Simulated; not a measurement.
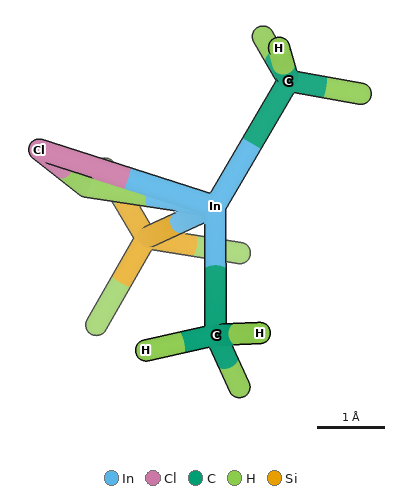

*The structure as given in the input (stick view, seen at a tilt). Sticks mark near contacts.*

Bond lengths as drawn: Cl–H 1.53 Å, Cl–In 2.77 Å, C–H 1.11 Å, C–In 2.17 Å, H–In 2.18 Å, H–Si 1.51 to 1.52 Å and In–Si 2.80 Å.

Molecular dynamics of C₂H₁₀ClInSi (part 1 of 5)

C₂H₁₀ClInSi, computed with RKS PBE/def2-SVP.

It belongs to a series of runs on one base structure; here: dynamics from the highest image of the converged band.

**Input**
```yaml
crystal:
  periodic: [false, false, false]
  atoms:
    - { symbol: In, position_ang: [0.060487, 0.422489, -0.392806] }
    - { symbol: Cl, position_ang: [0.014249, -0.52944, 2.210659] }
    - { symbol: C, position_ang: [2.092823, -0.016293, -1.014677] }
    - { symbol: H, position_ang: [2.238279, -1.113867, -1.013931] }
    - { symbol: H, position_ang: [2.266593, 0.37476, -2.03596] }
    - { symbol: H, position_ang: [2.806958, 0.451606, -0.312488] }
    - { symbol: C, position_ang: [-1.979411, 0.111963, -1.071488] }
    - { symbol: H, position_ang: [-2.573334, -0.27125, -0.220673] }
    - { symbol: H, position_ang: [-2.404925, 1.076328, -1.408559] }
    - { symbol: H, position_ang: [-2.006578, -0.615598, -1.904628] }
    - { symbol: Si, position_ang: [0.019725, 2.791057, 1.104044] }
    - { symbol: H, position_ang: [1.043441, 3.198489, 2.13537] }
    - { symbol: H, position_ang: [0.358414, 3.595155, -0.137547] }
    - { symbol: H, position_ang: [-1.334054, 3.269969, 1.56322] }
    - { symbol: H, position_ang: [0.043829, 0.926135, 1.729361] }
basis:
  gaussian: { orbitals: def2-SVP }
hamiltonian:
  xc: pbe
md:
  timestep: 0.5
  n_steps: 200
  ensemble: nve
  temperature: 300.0
  initial_velocities: maxwell_boltzmann
  seed: 10943
```

Launch command:
```bash
dft run input.yaml --threads 4 --pin off --max-ram 5120MiB --backend cpu --events-out ev --progress --plain --runs-dir out
```

**The program's output**
```
Engine: dft, aarch64-unknown-linux-gnu
Functional definition: PBE
  parameter kappa = 0.804
  parameter beta = 0.06672455060314922
  exchange = pbe_x(kappa = kappa, mu = beta*pi^2/3)
  correlation = pbe_c(beta = beta)
1603 factors; their error is unknown
mean field evaluation 1: about -27774.0451 eV, gradient 7.8e1 eV
mean field evaluation 2: about -27746.0741 eV, gradient 1.1e2 eV
mean field evaluation 4: about -27789.7212 eV, gradient 9.2e0 eV
mean field evaluation 8: about -27790.0450 eV, gradient 2.2e-1 eV
mean field evaluation 16: about -27789.9737 eV, gradient 1.9e-4 eV
mean field -27789.97368664 eV, -1021.2626962631 hartree, gradient 2.1e-5 eV, S^2 0.000000; 0 other end points of the search recorded, 0 dependent functions left out
the calculation of the forces begins
reference -27789.97373822 eV, -1021.2626981589 hartree; 37, 37 occupied and 103, 103 virtual orbitals, 1603 factors
md step     0: t =     0.00 fs  T =   300.0 K  F+E_penalty+E_count = -27789.97368664 eV  E_kin = 0.504114 eV  conserved = -27789.46957264 eV  (28 SCF iters)
these checks for a lower state are left out or cut short: starts, cluster_reference, orbital_swaps, neighbouring_geometries, increment
1603 factors; their error is unknown
mean field -27789.96783114 eV, -1021.2624810778 hartree, gradient 1.0e-5 eV, S^2 0.000000; 0 other end points of the search recorded, 0 dependent functions left out
the calculation of the forces begins
reference -27789.96788271 eV, -1021.2624829728 hartree; 37, 37 occupied and 103, 103 virtual orbitals, 1603 factors
md step     1: t =     0.50 fs  T =   296.6 K  F+E_penalty+E_count = -27789.96783114 eV  E_kin = 0.498325 eV  conserved = -27789.46950566 eV  (31 SCF iters)
[... from here on the SCF iterations and repeated set-up lines of each step are left out, up to the last step ...]
md step     2: t =     1.00 fs  T =   286.7 K  F+E_penalty+E_count = -27789.95108808 eV  E_kin = 0.481773 eV  conserved = -27789.46931487 eV  (30 SCF iters)
md step     3: t =     1.50 fs  T =   272.2 K  F+E_penalty+E_count = -27789.92646944 eV  E_kin = 0.457414 eV  conserved = -27789.46905524 eV  (31 SCF iters)
md step     4: t =     2.00 fs  T =   255.5 K  F+E_penalty+E_count = -27789.89805857 eV  E_kin = 0.429254 eV  conserved = -27789.46880486 eV  (30 SCF iters)
md step     5: t =     2.50 fs  T =   238.7 K  F+E_penalty+E_count = -27789.86979355 eV  E_kin = 0.401157 eV  conserved = -27789.46863700 eV  (30 SCF iters)
md step     6: t =     3.00 fs  T =   223.6 K  F+E_penalty+E_count = -27789.84434041 eV  E_kin = 0.375751 eV  conserved = -27789.46858912 eV  (30 SCF iters)
md step     7: t =     3.50 fs  T =   210.6 K  F+E_penalty+E_count = -27789.82250808 eV  E_kin = 0.353858 eV  conserved = -27789.46864964 eV  (31 SCF iters)
md step     8: t =     4.00 fs  T =   199.2 K  F+E_penalty+E_count = -27789.80341749 eV  E_kin = 0.334651 eV  conserved = -27789.46876614 eV  (31 SCF iters)
md step     9: t =     4.50 fs  T =   188.3 K  F+E_penalty+E_count = -27789.78529950 eV  E_kin = 0.316429 eV  conserved = -27789.46887081 eV  (31 SCF iters)
md step    10: t =     5.00 fs  T =   177.1 K  F+E_penalty+E_count = -27789.76653481 eV  E_kin = 0.297625 eV  conserved = -27789.46890985 eV  (31 SCF iters)
md step    11: t =     5.50 fs  T =   165.2 K  F+E_penalty+E_count = -27789.74650033 eV  E_kin = 0.277640 eV  conserved = -27789.46886075 eV  (30 SCF iters)
md step    12: t =     6.00 fs  T =   153.1 K  F+E_penalty+E_count = -27789.72594062 eV  E_kin = 0.257206 eV  conserved = -27789.46873500 eV  (31 SCF iters)
md step    13: t =     6.50 fs  T =   141.8 K  F+E_penalty+E_count = -27789.70680402 eV  E_kin = 0.238234 eV  conserved = -27789.46857031 eV  (31 SCF iters)
md step    14: t =     7.00 fs  T =   132.9 K  F+E_penalty+E_count = -27789.69166132 eV  E_kin = 0.223245 eV  conserved = -27789.46841660 eV  (31 SCF iters)
md step    15: t =     7.50 fs  T =   127.7 K  F+E_penalty+E_count = -27789.68292345 eV  E_kin = 0.214602 eV  conserved = -27789.46832135 eV  (31 SCF iters)
md step    16: t =     8.00 fs  T =   127.2 K  F+E_penalty+E_count = -27789.68209536 eV  E_kin = 0.213780 eV  conserved = -27789.46831550 eV  (31 SCF iters)
md step    17: t =     8.50 fs  T =   131.4 K  F+E_penalty+E_count = -27789.68927784 eV  E_kin = 0.220871 eV  conserved = -27789.46840648 eV  (31 SCF iters)
md step    18: t =     9.00 fs  T =   139.5 K  F+E_penalty+E_count = -27789.70304678 eV  E_kin = 0.234472 eV  conserved = -27789.46857524 eV  (29 SCF iters)
md step    19: t =     9.50 fs  T =   149.9 K  F+E_penalty+E_count = -27789.72074514 eV  E_kin = 0.251963 eV  conserved = -27789.46878229 eV  (31 SCF iters)
md step    20: t =    10.00 fs  T =   160.8 K  F+E_penalty+E_count = -27789.73910828 eV  E_kin = 0.270130 eV  conserved = -27789.46897845 eV  (31 SCF iters)
md step    21: t =    10.50 fs  T =   170.2 K  F+E_penalty+E_count = -27789.75505882 eV  E_kin = 0.285945 eV  conserved = -27789.46911381 eV  (31 SCF iters)
md step    22: t =    11.00 fs  T =   176.9 K  F+E_penalty+E_count = -27789.76647931 eV  E_kin = 0.297325 eV  conserved = -27789.46915451 eV  (31 SCF iters)
md step    23: t =    11.50 fs  T =   180.7 K  F+E_penalty+E_count = -27789.77273900 eV  E_kin = 0.303646 eV  conserved = -27789.46909298 eV  (31 SCF iters)
md step    24: t =    12.00 fs  T =   182.0 K  F+E_penalty+E_count = -27789.77480023 eV  E_kin = 0.305846 eV  conserved = -27789.46895456 eV  (31 SCF iters)
md step    25: t =    12.50 fs  T =   182.1 K  F+E_penalty+E_count = -27789.77481102 eV  E_kin = 0.306017 eV  conserved = -27789.46879389 eV  (31 SCF iters)
md step    26: t =    13.00 fs  T =   182.4 K  F+E_penalty+E_count = -27789.77525346 eV  E_kin = 0.306576 eV  conserved = -27789.46867709 eV  (31 SCF iters)
md step    27: t =    13.50 fs  T =   184.0 K  F+E_penalty+E_count = -27789.77791978 eV  E_kin = 0.309264 eV  conserved = -27789.46865603 eV  (31 SCF iters)
md step    28: t =    14.00 fs  T =   187.1 K  F+E_penalty+E_count = -27789.78311615 eV  E_kin = 0.314371 eV  conserved = -27789.46874490 eV  (31 SCF iters)
md step    29: t =    14.50 fs  T =   190.8 K  F+E_penalty+E_count = -27789.78945025 eV  E_kin = 0.320538 eV  conserved = -27789.46891216 eV  (31 SCF iters)
md step    30: t =    15.00 fs  T =   193.5 K  F+E_penalty+E_count = -27789.79431932 eV  E_kin = 0.325226 eV  conserved = -27789.46909357 eV  (31 SCF iters)
md step    31: t =    15.50 fs  T =   193.8 K  F+E_penalty+E_count = -27789.79490003 eV  E_kin = 0.325681 eV  conserved = -27789.46921855 eV  (31 SCF iters)
md step    32: t =    16.00 fs  T =   190.4 K  F+E_penalty+E_count = -27789.78923400 eV  E_kin = 0.319995 eV  conserved = -27789.46923892 eV  (31 SCF iters)
md step    33: t =    16.50 fs  T =   183.2 K  F+E_penalty+E_count = -27789.77699018 eV  E_kin = 0.307848 eV  conserved = -27789.46914228 eV  (31 SCF iters)
md step    34: t =    17.00 fs  T =   173.0 K  F+E_penalty+E_count = -27789.75966677 eV  E_kin = 0.290714 eV  conserved = -27789.46895287 eV  (31 SCF iters)
md step    35: t =    17.50 fs  T =   161.6 K  F+E_penalty+E_count = -27789.74021622 eV  E_kin = 0.271495 eV  conserved = -27789.46872171 eV  (31 SCF iters)
md step    36: t =    18.00 fs  T =   151.0 K  F+E_penalty+E_count = -27789.72225930 eV  E_kin = 0.253752 eV  conserved = -27789.46850750 eV  (31 SCF iters)
md step    37: t =    18.50 fs  T =   143.3 K  F+E_penalty+E_count = -27789.70915957 eV  E_kin = 0.240798 eV  conserved = -27789.46836145 eV  (30 SCF iters)
md step    38: t =    19.00 fs  T =   139.8 K  F+E_penalty+E_count = -27789.70321804 eV  E_kin = 0.234904 eV  conserved = -27789.46831368 eV  (31 SCF iters)
md step    39: t =    19.50 fs  T =   140.9 K  F+E_penalty+E_count = -27789.70519145 eV  E_kin = 0.236823 eV  conserved = -27789.46836820 eV  (32 SCF iters)
md step    40: t =    20.00 fs  T =   146.2 K  F+E_penalty+E_count = -27789.71422269 eV  E_kin = 0.245718 eV  conserved = -27789.46850479 eV  (32 SCF iters)
md step    41: t =    20.50 fs  T =   154.4 K  F+E_penalty+E_count = -27789.72816315 eV  E_kin = 0.259479 eV  conserved = -27789.46868445 eV  (30 SCF iters)
md step    42: t =    21.00 fs  T =   163.8 K  F+E_penalty+E_count = -27789.74418856 eV  E_kin = 0.275329 eV  conserved = -27789.46886001 eV  (30 SCF iters)
md step    43: t =    21.50 fs  T =   172.9 K  F+E_penalty+E_count = -27789.75955198 eV  E_kin = 0.290565 eV  conserved = -27789.46898674 eV  (29 SCF iters)
md step    44: t =    22.00 fs  T =   180.5 K  F+E_penalty+E_count = -27789.77229289 eV  E_kin = 0.303259 eV  conserved = -27789.46903418 eV  (29 SCF iters)
md step    45: t =    22.50 fs  T =   186.1 K  F+E_penalty+E_count = -27789.78170525 eV  E_kin = 0.312706 eV  conserved = -27789.46899877 eV  (29 SCF iters)
md step    46: t =    23.00 fs  T =   190.1 K  F+E_penalty+E_count = -27789.78838479 eV  E_kin = 0.319476 eV  conserved = -27789.46890893 eV  (29 SCF iters)
md step    47: t =    23.50 fs  T =   193.4 K  F+E_penalty+E_count = -27789.79378158 eV  E_kin = 0.324964 eV  conserved = -27789.46881766 eV  (29 SCF iters)
md step    48: t =    24.00 fs  T =   196.7 K  F+E_penalty+E_count = -27789.79937543 eV  E_kin = 0.330594 eV  conserved = -27789.46878139 eV  (29 SCF iters)
md step    49: t =    24.50 fs  T =   200.5 K  F+E_penalty+E_count = -27789.80580613 eV  E_kin = 0.336974 eV  conserved = -27789.46883261 eV  (29 SCF iters)
md step    50: t =    25.00 fs  T =   204.4 K  F+E_penalty+E_count = -27789.81238391 eV  E_kin = 0.343426 eV  conserved = -27789.46895808 eV  (29 SCF iters)
md step    51: t =    25.50 fs  T =   207.2 K  F+E_penalty+E_count = -27789.81728434 eV  E_kin = 0.348182 eV  conserved = -27789.46910263 eV  (29 SCF iters)
md step    52: t =    26.00 fs  T =   207.8 K  F+E_penalty+E_count = -27789.81838811 eV  E_kin = 0.349194 eV  conserved = -27789.46919365 eV  (29 SCF iters)
md step    53: t =    26.50 fs  T =   205.4 K  F+E_penalty+E_count = -27789.81438574 eV  E_kin = 0.345210 eV  conserved = -27789.46917573 eV  (29 SCF iters)
md step    54: t =    27.00 fs  T =   200.3 K  F+E_penalty+E_count = -27789.80561361 eV  E_kin = 0.336574 eV  conserved = -27789.46903922 eV  (29 SCF iters)
md step    55: t =    27.50 fs  T =   193.6 K  F+E_penalty+E_count = -27789.79420866 eV  E_kin = 0.325384 eV  conserved = -27789.46882492 eV  (29 SCF iters)
md step    56: t =    28.00 fs  T =   187.4 K  F+E_penalty+E_count = -27789.78350421 eV  E_kin = 0.314899 eV  conserved = -27789.46860487 eV  (29 SCF iters)
md step    57: t =    28.50 fs  T =   183.6 K  F+E_penalty+E_count = -27789.77693718 eV  E_kin = 0.308485 eV  conserved = -27789.46845227 eV  (29 SCF iters)
md step    58: t =    29.00 fs  T =   183.6 K  F+E_penalty+E_count = -27789.77692173 eV  E_kin = 0.308508 eV  conserved = -27789.46841402 eV  (29 SCF iters)
md step    59: t =    29.50 fs  T =   187.8 K  F+E_penalty+E_count = -27789.78410659 eV  E_kin = 0.315608 eV  conserved = -27789.46849835 eV  (29 SCF iters)
md step    60: t =    30.00 fs  T =   195.5 K  F+E_penalty+E_count = -27789.79721618 eV  E_kin = 0.328537 eV  conserved = -27789.46867924 eV  (29 SCF iters)
md step    61: t =    30.50 fs  T =   205.0 K  F+E_penalty+E_count = -27789.81342683 eV  E_kin = 0.344516 eV  conserved = -27789.46891041 eV  (30 SCF iters)
md step    62: t =    31.00 fs  T =   214.2 K  F+E_penalty+E_count = -27789.82907659 eV  E_kin = 0.359936 eV  conserved = -27789.46914097 eV  (30 SCF iters)
md step    63: t =    31.50 fs  T =   220.9 K  F+E_penalty+E_count = -27789.84048029 eV  E_kin = 0.371157 eV  conserved = -27789.46932296 eV  (30 SCF iters)
md step    64: t =    32.00 fs  T =   223.3 K  F+E_penalty+E_count = -27789.84469699 eV  E_kin = 0.375277 eV  conserved = -27789.46942025 eV  (30 SCF iters)
md step    65: t =    32.50 fs  T =   220.6 K  F+E_penalty+E_count = -27789.84014001 eV  E_kin = 0.370732 eV  conserved = -27789.46940773 eV  (30 SCF iters)
md step    66: t =    33.00 fs  T =   212.9 K  F+E_penalty+E_count = -27789.82697349 eV  E_kin = 0.357693 eV  conserved = -27789.46928057 eV  (30 SCF iters)
md step    67: t =    33.50 fs  T =   201.2 K  F+E_penalty+E_count = -27789.80719109 eV  E_kin = 0.338133 eV  conserved = -27789.46905815 eV  (30 SCF iters)
md step    68: t =    34.00 fs  T =   187.8 K  F+E_penalty+E_count = -27789.78429390 eV  E_kin = 0.315507 eV  conserved = -27789.46878713 eV  (30 SCF iters)
md step    69: t =    34.50 fs  T =   175.0 K  F+E_penalty+E_count = -27789.76254080 eV  E_kin = 0.294006 eV  conserved = -27789.46853432 eV  (30 SCF iters)
md step    70: t =    35.00 fs  T =   165.2 K  F+E_penalty+E_count = -27789.74590185 eV  E_kin = 0.277536 eV  conserved = -27789.46836581 eV  (30 SCF iters)
md step    71: t =    35.50 fs  T =   159.9 K  F+E_penalty+E_count = -27789.73702586 eV  E_kin = 0.268703 eV  conserved = -27789.46832321 eV  (30 SCF iters)
md step    72: t =    36.00 fs  T =   159.6 K  F+E_penalty+E_count = -27789.73659608 eV  E_kin = 0.268190 eV  conserved = -27789.46840612 eV  (30 SCF iters)
md step    73: t =    36.50 fs  T =   163.5 K  F+E_penalty+E_count = -27789.74333516 eV  E_kin = 0.274762 eV  conserved = -27789.46857319 eV  (29 SCF iters)
md step    74: t =    37.00 fs  T =   170.1 K  F+E_penalty+E_count = -27789.75464301 eV  E_kin = 0.285882 eV  conserved = -27789.46876113 eV  (29 SCF iters)
md step    75: t =    37.50 fs  T =   177.7 K  F+E_penalty+E_count = -27789.76757475 eV  E_kin = 0.298662 eV  conserved = -27789.46891264 eV  (29 SCF iters)
md step    76: t =    38.00 fs  T =   184.9 K  F+E_penalty+E_count = -27789.77973734 eV  E_kin = 0.310739 eV  conserved = -27789.46899870 eV  (29 SCF iters)
md step    77: t =    38.50 fs  T =   190.9 K  F+E_penalty+E_count = -27789.78976651 eV  E_kin = 0.320742 eV  conserved = -27789.46902434 eV  (30 SCF iters)
md step    78: t =    39.00 fs  T =   195.3 K  F+E_penalty+E_count = -27789.79727879 eV  E_kin = 0.328259 eV  conserved = -27789.46901941 eV  (29 SCF iters)
md step    79: t =    39.50 fs  T =   198.4 K  F+E_penalty+E_count = -27789.80243928 eV  E_kin = 0.333422 eV  conserved = -27789.46901723 eV  (30 SCF iters)
md step    80: t =    40.00 fs  T =   200.2 K  F+E_penalty+E_count = -27789.80545654 eV  E_kin = 0.336422 eV  conserved = -27789.46903486 eV  (29 SCF iters)
md step    81: t =    40.50 fs  T =   200.7 K  F+E_penalty+E_count = -27789.80631731 eV  E_kin = 0.337256 eV  conserved = -27789.46906090 eV  (29 SCF iters)
md step    82: t =    41.00 fs  T =   199.9 K  F+E_penalty+E_count = -27789.80492945 eV  E_kin = 0.335869 eV  conserved = -27789.46906076 eV  (30 SCF iters)
md step    83: t =    41.50 fs  T =   197.9 K  F+E_penalty+E_count = -27789.80158762 eV  E_kin = 0.332584 eV  conserved = -27789.46900353 eV  (29 SCF iters)
md step    84: t =    42.00 fs  T =   195.5 K  F+E_penalty+E_count = -27789.79741360 eV  E_kin = 0.328529 eV  conserved = -27789.46888417 eV  (29 SCF iters)
md step    85: t =    42.50 fs  T =   193.8 K  F+E_penalty+E_count = -27789.79438534 eV  E_kin = 0.325644 eV  conserved = -27789.46874149 eV  (30 SCF iters)
md step    86: t =    43.00 fs  T =   194.1 K  F+E_penalty+E_count = -27789.79474334 eV  E_kin = 0.326102 eV  conserved = -27789.46864169 eV  (28 SCF iters)
md step    87: t =    43.50 fs  T =   197.2 K  F+E_penalty+E_count = -27789.80001284 eV  E_kin = 0.331374 eV  conserved = -27789.46863844 eV  (29 SCF iters)
md step    88: t =    44.00 fs  T =   203.2 K  F+E_penalty+E_count = -27789.81022441 eV  E_kin = 0.341489 eV  conserved = -27789.46873576 eV  (29 SCF iters)
md step    89: t =    44.50 fs  T =   211.2 K  F+E_penalty+E_count = -27789.82385273 eV  E_kin = 0.354965 eV  conserved = -27789.46888761 eV  (29 SCF iters)
md step    90: t =    45.00 fs  T =   219.9 K  F+E_penalty+E_count = -27789.83848361 eV  E_kin = 0.369451 eV  conserved = -27789.46903286 eV  (29 SCF iters)
md step    91: t =    45.50 fs  T =   227.7 K  F+E_penalty+E_count = -27789.85171028 eV  E_kin = 0.382575 eV  conserved = -27789.46913575 eV  (29 SCF iters)
md step    92: t =    46.00 fs  T =   233.6 K  F+E_penalty+E_count = -27789.86168964 eV  E_kin = 0.392492 eV  conserved = -27789.46919783 eV  (29 SCF iters)
md step    93: t =    46.50 fs  T =   236.8 K  F+E_penalty+E_count = -27789.86717574 eV  E_kin = 0.397938 eV  conserved = -27789.46923743 eV  (29 SCF iters)
md step    94: t =    47.00 fs  T =   236.9 K  F+E_penalty+E_count = -27789.86729287 eV  E_kin = 0.398028 eV  conserved = -27789.46926523 eV  (29 SCF iters)
md step    95: t =    47.50 fs  T =   233.4 K  F+E_penalty+E_count = -27789.86142690 eV  E_kin = 0.392159 eV  conserved = -27789.46926818 eV  (29 SCF iters)
md step    96: t =    48.00 fs  T =   226.3 K  F+E_penalty+E_count = -27789.84943601 eV  E_kin = 0.380216 eV  conserved = -27789.46921951 eV  (30 SCF iters)
md step    97: t =    48.50 fs  T =   216.0 K  F+E_penalty+E_count = -27789.83205514 eV  E_kin = 0.362958 eV  conserved = -27789.46909697 eV  (30 SCF iters)
md step    98: t =    49.00 fs  T =   203.7 K  F+E_penalty+E_count = -27789.81120422 eV  E_kin = 0.342301 eV  conserved = -27789.46890348 eV  (30 SCF iters)
md step    99: t =    49.50 fs  T =   191.2 K  F+E_penalty+E_count = -27789.78992474 eV  E_kin = 0.321254 eV  conserved = -27789.46867107 eV  (30 SCF iters)
md step   100: t =    50.00 fs  T =   180.6 K  F+E_penalty+E_count = -27789.77186976 eV  E_kin = 0.303418 eV  conserved = -27789.46845170 eV  (30 SCF iters)
md step   101: t =    50.50 fs  T =   173.9 K  F+E_penalty+E_count = -27789.76048293 eV  E_kin = 0.292181 eV  conserved = -27789.46830159 eV  (30 SCF iters)
md step   102: t =    51.00 fs  T =   172.5 K  F+E_penalty+E_count = -27789.75812687 eV  E_kin = 0.289865 eV  conserved = -27789.46826185 eV  (30 SCF iters)
md step   103: t =    51.50 fs  T =   176.8 K  F+E_penalty+E_count = -27789.76543685 eV  E_kin = 0.297088 eV  conserved = -27789.46834914 eV  (29 SCF iters)
md step   104: t =    52.00 fs  T =   186.0 K  F+E_penalty+E_count = -27789.78106590 eV  E_kin = 0.312513 eV  conserved = -27789.46855247 eV  (29 SCF iters)
md step   105: t =    52.50 fs  T =   198.2 K  F+E_penalty+E_count = -27789.80187300 eV  E_kin = 0.333037 eV  conserved = -27789.46883560 eV  (29 SCF iters)
md step   106: t =    53.00 fs  T =   210.9 K  F+E_penalty+E_count = -27789.82352291 eV  E_kin = 0.354383 eV  conserved = -27789.46913956 eV  (29 SCF iters)
md step   107: t =    53.50 fs  T =   221.4 K  F+E_penalty+E_count = -27789.84144154 eV  E_kin = 0.372054 eV  conserved = -27789.46938765 eV  (29 SCF iters)
md step   108: t =    54.00 fs  T =   227.6 K  F+E_penalty+E_count = -27789.85203020 eV  E_kin = 0.382533 eV  conserved = -27789.46949680 eV  (30 SCF iters)
md step   109: t =    54.50 fs  T =   228.8 K  F+E_penalty+E_count = -27789.85392867 eV  E_kin = 0.384524 eV  conserved = -27789.46940512 eV  (30 SCF iters)
md step   110: t =    55.00 fs  T =   226.0 K  F+E_penalty+E_count = -27789.84890498 eV  E_kin = 0.379795 eV  conserved = -27789.46910979 eV  (30 SCF iters)
md step   111: t =    55.50 fs  T =   222.0 K  F+E_penalty+E_count = -27789.84180298 eV  E_kin = 0.373107 eV  conserved = -27789.46869643 eV  (30 SCF iters)
```

Run time: a run of the PBE/def2-SVP dynamics calculation behind this (15 atoms in its input) needed 6.2 min of wall time on 4 threads of Arm Neoverse V1, with a peak memory of 0.21 GiB. The host was shared, and the program was a development build.
